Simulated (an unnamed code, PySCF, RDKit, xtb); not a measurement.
# CH2N: from the formula to a structure

Task: start from the formula CH2N (odd number of electrons), draw up candidate structures, narrow them down in stages, and characterise the one that lies lowest at 298.15 K.

The funnel: GFN2-xTB relaxations, single points with a density functional, relaxations at B3LYP-D4/def2-TZVP, harmonic vibrations, and a last energy at a higher level. All values are calculated.

3 further runs of the same task are left out: 3 set aside as unsound or not needed.

## 1. Possible bonding patterns

All bonding patterns within simple valence rules are listed by program: one Lewis structure each, at most two rings and one unusual centre or charged pair. O–O, O–halogen and N–halogen bonds and N–N–N chains are not drawn. That gives 2 candidates.

```tsv
label	SMILES	spin
c761	[CH]=N	doublet
c946	C=[N]	doublet
```

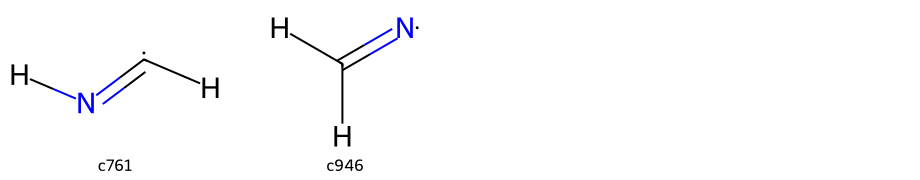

Structural formulas of the candidates.

Candidates are built by distance geometry, with a force field where one applies, in up to four conformers (letters a to d). 10 starts with atoms placed at random are added, to find patterns that the rules miss.

## 2. Search with GFN2-xTB

All 12 starts are relaxed the same way. One of them, c836 (atoms placed at random), in full:

start.xyz reads:

```xyz
4
c836
C      0.345510     0.496480     0.779240
N      0.838850    -0.674420    -0.762160
H     -0.856960     1.037080     0.653170
H      0.123060     0.685660    -0.263250
```

On the command line:

```sh
$ xtb start.xyz --gfn 2 --opt --uhf 1
```

The program printed, shortened:

```text
* xtb version 6.7.1
[...]
          :  # basis functions                  10          :
[...]
          :  # electrons                        11          :
[...]
          :  Hamiltonian                  GFN2-xTB          :
[...]
          :  net charge                          0          :
          :  unpaired electrons                  1          :
[...]
   *** convergence criteria satisfied after 25 iterations ***
[...]
   *** GEOMETRY OPTIMIZATION CONVERGED AFTER 20 ITERATIONS ***
[...]
   *** convergence criteria satisfied after 3 iterations ***
[...]
         ::                     SUMMARY                     ::
         :::::::::::::::::::::::::::::::::::::::::::::::::::::
         :: total energy              -5.946141016665 Eh    ::
         :: gradient norm              0.000690889004 Eh/a0 ::
         :: HOMO-LUMO gap              2.175139226031 eV    ::
         ::.................................................::
         :: SCC energy                -6.045524798945 Eh    ::
         :: -> isotropic ES            0.004501597835 Eh    ::
         :: -> anisotropic ES          0.001658388919 Eh    ::
         :: -> anisotropic XC          0.011427525583 Eh    ::
         :: -> dispersion             -0.000742336449 Eh    ::
         :: repulsion energy           0.099383782280 Eh    ::
         :: add. restraining           0.000000000000 Eh    ::
         :: total charge              -0.000000000000 e     ::
         :::::::::::::::::::::::::::::::::::::::::::::::::::::
[...]
         6        1.0000           -0.3095700              -8.4238 (HOMO)
         7                         -0.2296351              -6.2487 (LUMO)
[...]
     #   Z          covCN         q      C6AA      α(0)
     1   6 C        1.836    -0.018    31.637     9.087
     2   7 N        1.770    -0.194    26.000     7.550
     3   1 H        0.925     0.051     2.303     2.373
     4   1 H        0.859     0.161     1.330     1.807
[...]
     #   Z sym  total        # sym  WBO       # sym  WBO       # sym  WBO
 ---------------------------------------------------------------------------
     1   6 C    3.385 --     2 N    2.373     3 H    0.955
     2   7 N    3.306 --     1 C    2.373     4 H    0.902
     3   1 H    0.992 --     1 C    0.955
     4   1 H    0.966 --     2 N    0.902
 ---------------------------------------------------------------------------
[...]
molecular dipole:
                 x           y           z       tot (Debye)
 q only:       -0.140       0.193      -0.198
   full:       -0.406       0.513      -0.373       1.915
molecular quadrupole (traceless):
[...]
          | TOTAL ENERGY               -5.946141016665 Eh   |
          | GRADIENT NORM               0.000690889004 Eh/α |
          | HOMO-LUMO GAP               2.175139226031 eV   |
           -------------------------------------------------
[...]
```

## 3. What the search left

12 of the 12 relaxations converged; 8 ended on a minimum already found. 4 distinct structures remain:

```tsv
label	start	SMILES after	spin	energy (kcal/mol)
c528	random and drawn	C=[N]	doublet	0.0
c985	random and drawn	[CH]=N	doublet	2.8
c416	random	[CH]=N	doublet	6.9
c115	random	[C][NH2] ‡	doublet	35.5
```

‡ marks the bonded skeleton alone, with all bonds drawn single: no Lewis structure was assigned that passes a check against the bond lengths.

GFN2-xTB has no spin polarisation, so it can't rank spin states and is rough for open shells.

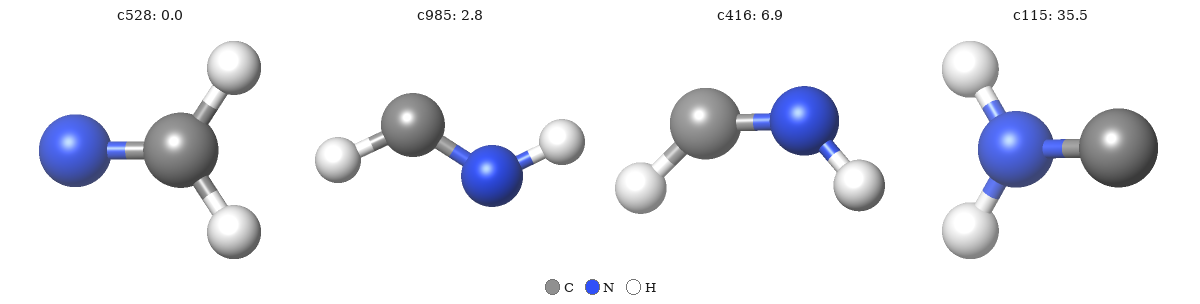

The 4 lowest minima that did not fall apart, with their GFN2-xTB energies in kcal/mol.

## 4. Screening with a density functional

A choice of the minima (the low ones first, few conformers of a pattern, up to a cap) and the lowest that fell apart get a single point at r2SCAN-D4/def2-SVP on the tight-binding geometry, and one at HF/STO-3G for comparison. The first, c528:

input.yaml reads:

```yaml
crystal:
  periodic: [false, false, false]
  atoms:
    - {symbol: C, position_ang: [0.184025, -0.167896, -0.209718]}
    - {symbol: N, position_ang: [0.482635, 0.778024, 0.489643]}
    - {symbol: H, position_ang: [0.323597, -0.192421, -1.297707]}
    - {symbol: H, position_ang: [-0.257007, -1.096628, 0.173103]}
basis:
  gaussian:
    orbitals: def2-SVP
magnetization:
  spin_polarized: true
  initial_magnetization: 1
hamiltonian:
  xc: {name: r2SCAN}
  dispersion: d4
scf:
  lower_state_search: off
```

On the command line:

```sh
$ dft run input.yaml --threads 1 --pin off --max-ram 2610MiB --events-out events.jsonl --progress --plain --runs-dir runs
```

The program printed, shortened:

```text
Warning: RAYON_NUM_THREADS=1 ignored (pool sized by the plan → 1); use --threads N
Functional definition: r2SCAN
  name "r2SCAN"
[...]
446 factors; their error is unknown
[...]
mean field -2553.79239990 eV, -93.8501396738 hartree, gradient 2.0e-6 eV, S^2 0.762471; 0 other end points of the search recorded, 0 dependent functions left out
reference -2553.79240598 eV, -93.8501398969 hartree; 8, 7 occupied and 30, 31 virtual orbitals, 446 factors
Total energy: -2553.79855771 eV, -93.8503659692 hartree
Checks for a lower state left out: stability, starts, cluster_reference, orbital_swaps, neighbouring_geometries, increment
```

Wall time 0.69 s (1 thread of Intel Xeon Platinum 8488C (Sapphire Rapids), shared host).

Relative energies in kcal/mol, each column from its lowest structure that stays in one piece:

```tsv
label	SMILES	spin	GFN2-xTB	HF/STO-3G	r2SCAN-D4/def2-SVP
c528	C=[N]	doublet	0.0	0.0	0.0
c985	[CH]=N	doublet	2.8	32.4	7.5
c416	[CH]=N	doublet	6.9	39.9	13.1
c115	[C][NH2] ‡	doublet	35.5	45.0	29.0
```

‡ marks the bonded skeleton alone, with all bonds drawn single: no Lewis structure was assigned that passes a check against the bond lengths.

## 5. Relaxing the best candidates

3 candidates are relaxed at B3LYP-D4/def2-TZVP (chosen among the lowest in one piece). The first, c528:

input.yaml reads:

```yaml
crystal:
  periodic: [false, false, false]
  atoms:
    - {symbol: C, position_ang: [0.184025, -0.167896, -0.209718]}
    - {symbol: "N", position_ang: [0.482635, 0.778024, 0.489643]}
    - {symbol: H, position_ang: [0.323597, -0.192421, -1.297707]}
    - {symbol: H, position_ang: [-0.257007, -1.096628, 0.173103]}
basis:
  gaussian:
    orbitals: def2-TZVP
total_charge: 0
magnetization:
  spin_polarized: true
  initial_magnetization: 1
hamiltonian:
  xc: {name: B3LYP}
  dispersion: d4
relax:
  f_tol: 0.003
```

On the command line:

```sh
$ dft run input.yaml --threads 1 --pin off --max-ram 2610MiB --events-out events.jsonl --progress --plain --runs-dir runs
```

The program printed, shortened:

```text
Warning: RAYON_NUM_THREADS=1 ignored (pool sized by the plan → 1); use --threads N
[...]
Functional definition: B3LYP
  name "B3LYP"
[...]
423 factors; their error is unknown
[...]
mean field -2558.45022976 eV, -94.0213117639 hartree, gradient 3.0e-5 eV, S^2 0.758977; 0 other end points of the search recorded, 0 dependent functions left out
[...]
reference -2558.45040657 eV, -94.0213182616 hartree; 8, 7 occupied and 66, 67 virtual orbitals, 423 factors
relax step   1: F+E_penalty+E_count = -2558.49354613 eV  Δ(F+E_penalty+E_count) = +0.000e0 eV  max|allowed force component| = 1.513e0 eV/Å  Δτ_max = 0.0000 Å  (28 SCF iters, accepted)
[...]
relax step   5: F+E_penalty+E_count = -2558.52459168 eV  Δ(F+E_penalty+E_count) = -2.999e-4 eV  max|allowed force component| = 1.068e-2 eV/Å  Δτ_max = 0.0043 Å  (36 SCF iters, accepted)
[...]
relax step   6: F+E_penalty+E_count = -2558.52459608 eV  Δ(F+E_penalty+E_count) = -4.402e-6 eV  max|allowed force component| = 1.032e-3 eV/Å  Δτ_max = 0.0004 Å  (36 SCF iters, accepted)
423 factors; their error is unknown
[...]
mean field -2558.48136911 eV, -94.0224561139 hartree, gradient 1.4e-5 eV, S^2 0.759742; 1 other end points of the search recorded, 0 dependent functions left out
[...]
reference -2558.48154362 eV, -94.0224625269 hartree; 8, 7 occupied and 66, 67 virtual orbitals, 423 factors
Total energy: -2558.52477058 eV, -94.0240510886 hartree
Atom 0 at     0.177968    -0.186640    -0.223675 Å, force     0.000041     0.000143     0.000133 eV/Å
Atom 1 at     0.482750     0.777741     0.489520 Å, force     0.000242     0.000765     0.000567 eV/Å
Atom 2 at     0.334464    -0.170608    -1.310660 Å, force     0.000124    -0.000044    -0.001032 eV/Å
Atom 3 at    -0.261932    -1.099414     0.200137 Å, force    -0.000407    -0.000864     0.000332 eV/Å
Dipole moment:    -0.127673    -0.403980    -0.298758 e Å
```

Wall time 7.2 s (1 thread of Intel Xeon Platinum 8488C (Sapphire Rapids), shared host).

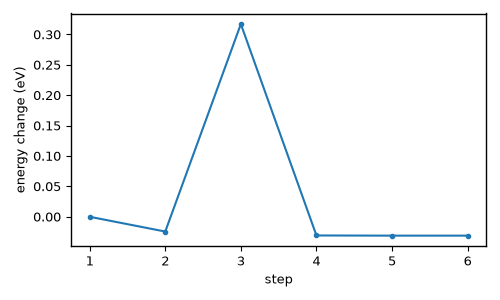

Energy along the run, all evaluated steps.

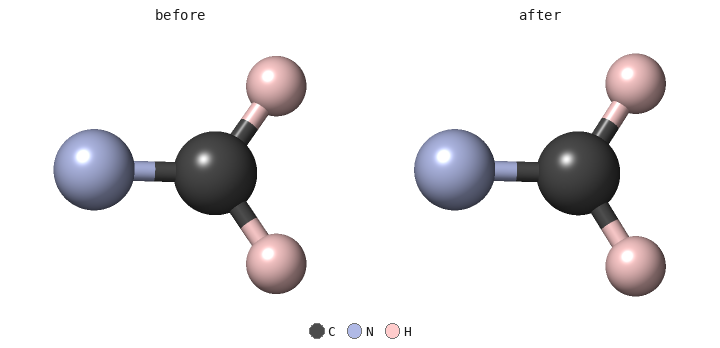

Before and after, at one scale.

After the run. Bond lengths: C1–N2 1.238 Å, C1–H3 1.098 Å, C1–H4 1.098 Å. Angles: N2–C1–H3 121.6°, N2–C1–H4 121.6°, H3–C1–H4 116.8°.

## 6. After refinement

```tsv
label	spin	r2SCAN-D4/def2-SVP (kcal/mol)	B3LYP-D4/def2-TZVP, relaxed (kcal/mol)	time
c528	doublet	0.0	0.0	7.2 s
c985	doublet	7.5	7.9	6.6 s
c416	doublet	13.1	12.6	7.8 s
```

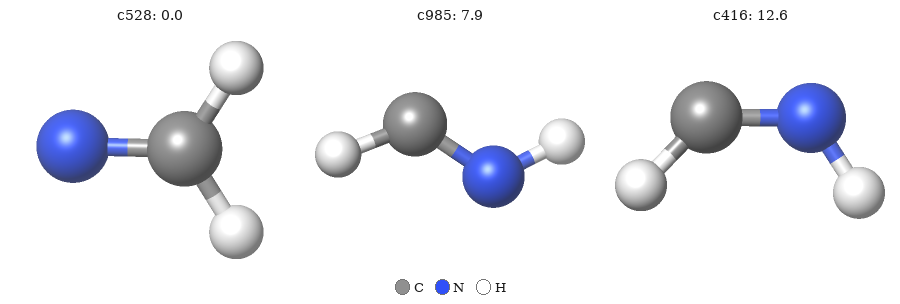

The relaxed structures, with energies at B3LYP-D4/def2-TZVP in kcal/mol.

## 7. Are they minima? Harmonic frequencies

The lowest few in one piece go on as finalists. Harmonic vibrations at B3LYP-D4/def2-TZVP test each finalist and give the zero-point energy and the thermal terms. The first, c528:

input.yaml reads:

```yaml
crystal:
  periodic: [false, false, false]
  atoms:
    - symbol: C
      position_ang: [0.177968, -0.186640, -0.223675]
    - symbol: N
      position_ang: [0.482750, 0.777741, 0.489520]
    - symbol: H
      position_ang: [0.334464, -0.170608, -1.310660]
    - symbol: H
      position_ang: [-0.261932, -1.099414, 0.200137]
basis:
  gaussian: {orbitals: def2-TZVP}
magnetization: {spin_polarized: true, initial_magnetization: 1}
hamiltonian: {xc: {name: B3LYP}, dispersion: d4}
scf: {lower_state_search: "off"}
phonons: {}
```

On the command line:

```sh
$ dft run input.yaml --threads 1 --pin off --max-ram 2610MiB --events-out events.jsonl --progress --plain --runs-dir runs
```

The program printed, shortened:

```text
Warning: RAYON_NUM_THREADS=1 ignored (pool sized by the plan → 1); use --threads N
[... 2 set-up lines as earlier in the session ...]
[...]
423 factors; their error is unknown
[...]
mean field -2558.48136911 eV, -94.0224561139 hartree, gradient 7.0e-6 eV, S^2 0.759742; 0 other end points of the search recorded, 0 dependent functions left out
[...]
reference -2558.48154362 eV, -94.0224625268 hartree; 8, 7 occupied and 66, 67 virtual orbitals, 423 factors
[...]
423 factors; their error is unknown
mean field -2558.48121484 eV, -94.0224504444 hartree, gradient 2.6e-6 eV, S^2 0.759691; 0 other end points of the search recorded, 0 dependent functions left out
[...]
reference -2558.48138950 eV, -94.0224568633 hartree; 8, 7 occupied and 66, 67 virtual orbitals, 423 factors
[...]
423 factors; their error is unknown
[...]
423 factors; their error is unknown
mean field -2558.48131741 eV, -94.0224542139 hartree, gradient 2.7e-6 eV, S^2 0.759733; 0 other end points of the search recorded, 0 dependent functions left out
[...]
reference -2558.48149183 eV, -94.0224606239 hartree; 8, 7 occupied and 66, 67 virtual orbitals, 423 factors
Total energy: -2558.52477058 eV, -94.0240510886 hartree
Atom 0 at     0.177968    -0.186640    -0.223675 Å, force     0.000047     0.000149     0.000110 eV/Å
Atom 1 at     0.482750     0.777741     0.489520 Å, force     0.000245     0.000775     0.000573 eV/Å
Atom 2 at     0.334464    -0.170608    -1.310660 Å, force     0.000124    -0.000041    -0.001026 eV/Å
Atom 3 at    -0.261932    -1.099414     0.200137 Å, force    -0.000416    -0.000883     0.000342 eV/Å
Dipole moment:    -0.127673    -0.403980    -0.298758 e Å
Vibrations: 935.33 994.77 1379.25 1724.54 2963.12 3016.60 cm⁻¹, zero-point energy 0.682757 eV
Checks for a lower state left out: stability, starts, cluster_reference, orbital_swaps, neighbouring_geometries, increment
```

Wall time 5.7 s (1 thread of Intel Xeon Platinum 8488C (Sapphire Rapids), shared host).

## 8. Thermal terms of the finalists

At 298.15 K and 1 atm, ideal gas, rigid rotor and harmonic oscillator:

```tsv
label	SMILES	spin	point group	lowest mode (cm⁻¹)	zero-point (kcal/mol)	G − E (kcal/mol)
c528	C=[N]	doublet	C2v	935	15.7	2.2
c985	[CH]=N	doublet	Cs	909	16.1	2.3
c416	[CH]=N	doublet	Cs	868	15.6	1.7
```

## 9. Last filter: a higher level

Single points at CCSD(T)/def2-TZVPP on the refined geometries decide the order.

c528, CCSD(T)/def2-TZVPP:

input.yaml reads:

```yaml
crystal:
  periodic: [false, false, false]
  atoms:
    - {symbol: C, position_ang: [0.177968, -0.186640, -0.223675]}
    - {symbol: "N", position_ang: [0.482750, 0.777741, 0.489520]}
    - {symbol: H, position_ang: [0.334464, -0.170608, -1.310660]}
    - {symbol: H, position_ang: [-0.261932, -1.099414, 0.200137]}
basis:
  gaussian:
    orbitals: def2-TZVPP
correlation:
  method: ccsd_t
  frozen_orbitals: {C: 1, H: 0, "N": 1}
magnetization:
  spin_polarized: true
  initial_magnetization: 1
scf:
  omitted_lower_state_checks: [cluster_reference]
```

On the command line:

```sh
$ dft run input.yaml --threads 1 --pin off --max-ram 2610MiB --events-out events.jsonl --progress --plain --runs-dir runs
```

The program printed, shortened:

```text
Warning: RAYON_NUM_THREADS=1 ignored (pool sized by the plan → 1); use --threads N
Functional definition: HF
  name "HF"
[...]
539 factors; integrals over basis functions are off by at most 1.0e-3 eV
[...]
mean field -2543.43313829 eV, -93.4694438314 hartree, gradient 1.5e-6 eV, S^2 0.932088; 0 other end points of the search recorded, 0 dependent functions left out
2 core orbitals not correlated: weight in the atoms' cores, before any rotation towards them, 1.000 or more for the frozen orbitals, at most 0.000 for the correlated occupied ones
reference -2543.43313829 eV, -93.4694438314 hartree; 6, 5 occupied and 82, 83 virtual orbitals, 539 factors
second order -8.38713679 eV of doubles, -0.00000000 eV of singles
cycle   1  -8.77041754 eV  change   -3.8e-1 eV  update   8.4e-2
[...]
cycle  11  -9.28416844 eV  change   -7.4e-6 eV  update   1.3e-5
perturbative correction -0.39623121 eV, -0.0145612284 hartree
Total energy: -2553.11353794 eV, -93.8251919568 hartree
Checks for a lower state left out: cluster_reference
```

Wall time 4.2 s (1 thread of Intel Xeon Platinum 8488C (Sapphire Rapids), shared host).

## 10. c985 at CCSD(T)/def2-TZVPP

input.yaml reads:

```yaml
basis:
  gaussian:
    orbitals: def2-TZVPP
crystal:
  periodic: [false, false, false]
  atoms:
    - symbol: C
      position_ang: [-0.417704, 1.336107, 0.337147]
    - symbol: N
      position_ang: [-0.869686, 0.263222, -0.051410]
    - symbol: H
      position_ang: [-1.682789, -0.138101, 0.417189]
    - symbol: H
      position_ang: [0.448520, 1.849173, -0.096756]
magnetization:
  spin_polarized: true
  initial_magnetization: 1
correlation:
  method: ccsd_t
  frozen_orbitals: {C: 1, H: 0, "N": 1}
scf:
  omitted_lower_state_checks: [cluster_reference]
```

On the command line:

```sh
$ dft run input.yaml --threads 1 --pin off --max-ram 2610MiB --events-out events.jsonl --progress --plain --runs-dir runs
```

The program printed, shortened:

```text
Warning: RAYON_NUM_THREADS=1 ignored (pool sized by the plan → 1); use --threads N
[... 2 set-up lines as earlier in the session ...]
[...]
543 factors; integrals over basis functions are off by at most 1.3e-3 eV
[...]
mean field -2542.65840201 eV, -93.4409727981 hartree, gradient 2.6e-6 eV, S^2 0.819552; 2 other end points of the search recorded, 0 dependent functions left out
2 core orbitals not correlated: weight in the atoms' cores, before any rotation towards them, 1.000 or more for the frozen orbitals, at most 0.000 for the correlated occupied ones
reference -2542.65840201 eV, -93.4409727981 hartree; 6, 5 occupied and 82, 83 virtual orbitals, 543 factors
second order -9.09880808 eV of doubles, -0.00000000 eV of singles
cycle   1  -9.20220255 eV  change   -1.0e-1 eV  update   8.7e-2
[...]
cycle  12  -9.65242419 eV  change    2.7e-6 eV  update   3.9e-6
perturbative correction -0.44959081 eV, -0.0165221574 hartree
Total energy: -2552.76041701 eV, -93.8122150019 hartree
Checks for a lower state left out: cluster_reference
```

Wall time 4.8 s (1 thread of Intel Xeon Platinum 8488C (Sapphire Rapids), shared host).

## 11. The ranking

Energies in kcal/mol from c528; G adds the thermal terms to the CCSD(T)/def2-TZVPP energy. The columns left of the relaxed level are at the tight-binding geometries.

```tsv
label	SMILES	spin	GFN2-xTB	HF/STO-3G	r2SCAN-D4/def2-SVP	B3LYP-D4/def2-TZVP	HF/def2-TZVPP	MP2/def2-TZVPP	CCSD(T)/def2-TZVPP	G	share at equilibrium	T1
c528	C=[N]	doublet	0.0	0.0	0.0	0.0	0.0	0.0	0.0	0.0	100.0 %	0.043
c985	[CH]=N	doublet	2.8	32.4	7.5	7.9	17.9	1.5	8.1	8.2	< 0.1 %	0.036
c416	[CH]=N	doublet	6.9	39.9	13.1	12.6	21.6	6.8	13.3	12.8	< 0.1 %	0.037
```

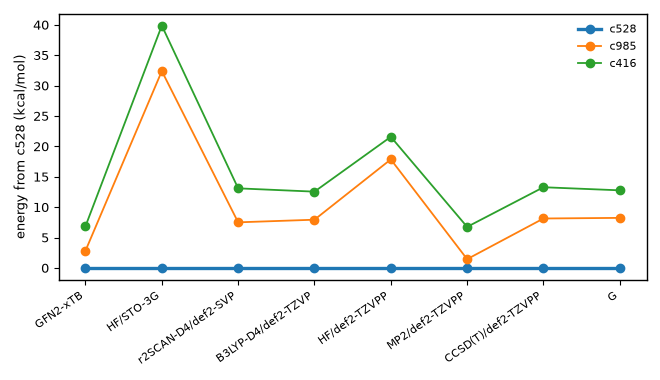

The finalists at each level, measured from c528.

Lowest found: c528, `C=[N]`, a doublet of point group C2v. Bond lengths: C1–N2 1.238 Å, C1–H3 1.098 Å, C1–H4 1.098 Å. Angles: N2–C1–H3 121.6°, N2–C1–H4 121.6°, H3–C1–H4 116.8°.

```xyz
4

C     0.1780   -0.1866   -0.2237
N     0.4828    0.7777    0.4895
H     0.3345   -0.1706   -1.3107
H    -0.2619   -1.0994    0.2001
```

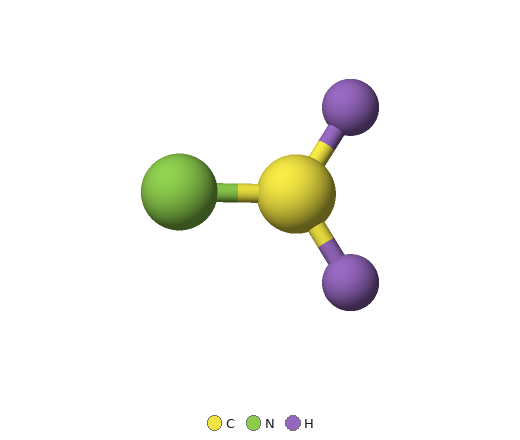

The lowest structure found, seen from a chosen angle (carbon yellow, nitrogen green, hydrogen purple).

## 12. Density, orbitals and dipole (PBE0/def2-TZVPD)

input.yaml reads:

```yaml
crystal:
  periodic: [false, false, false]
  atoms:
    - {symbol: C, position_ang: [0.177968, -0.186640, -0.223675]}
    - {symbol: "N", position_ang: [0.482750, 0.777741, 0.489520]}
    - {symbol: H, position_ang: [0.334464, -0.170608, -1.310660]}
    - {symbol: H, position_ang: [-0.261932, -1.099414, 0.200137]}
basis:
  gaussian:
    orbitals: def2-TZVPD
magnetization:
  spin_polarized: true
  initial_magnetization: 1
hamiltonian:
  xc: pbe0
output: {forces: true, orbitals: {seedname: orbitals}}
```

On the command line:

```sh
$ dft run input.yaml --threads 1 --pin off --max-ram 2610MiB --events-out events.jsonl --progress --plain --runs-dir runs
```

The program printed, shortened:

```text
Warning: RAYON_NUM_THREADS=1 ignored (pool sized by the plan → 1); use --threads N
Functional definition: PBE0
  name "PBE0"
[...]
455 factors; their error is unknown
[...]
mean field -2555.25374091 eV, -93.9038429652 hartree, gradient 2.3e-5 eV, S^2 0.762507; 0 other end points of the search recorded, 0 dependent functions left out
[...]
reference -2555.25376656 eV, -93.9038439077 hartree; 8, 7 occupied and 84, 85 virtual orbitals, 455 factors
Total energy: -2555.25376656 eV, -93.9038439077 hartree
Atom 0 at     0.177968    -0.186640    -0.223675 Å, force     0.009487     0.030019     0.022200 eV/Å
Atom 1 at     0.482750     0.777741     0.489520 Å, force    -0.018371    -0.058129    -0.042989 eV/Å
Atom 2 at     0.334464    -0.170608    -1.310660 Å, force     0.012152     0.026062    -0.009136 eV/Å
Atom 3 at    -0.261932    -1.099414     0.200137 Å, force    -0.003268     0.002048     0.029924 eV/Å
Dipole moment:    -0.127813    -0.404423    -0.299086 e Å
```

Run time: 1.3 s. Hardware: 1 thread of Intel Xeon Platinum 8488C (Sapphire Rapids), shared host.

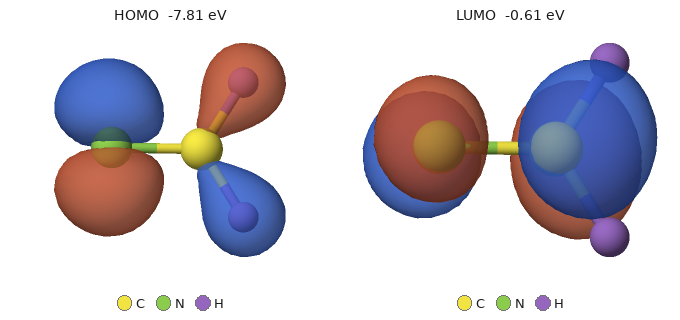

Frontier orbitals of this run (spin up), surfaces at ±0.2 Å^-3/2.

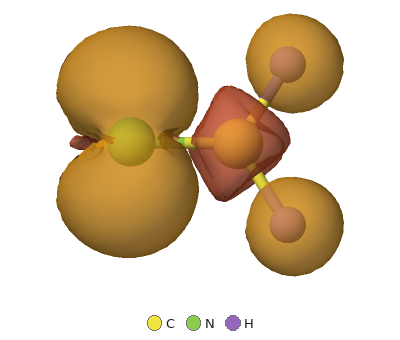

Spin density, surfaces at ±0.03 e/Å³.

(Part 1 of 2 ends here.)
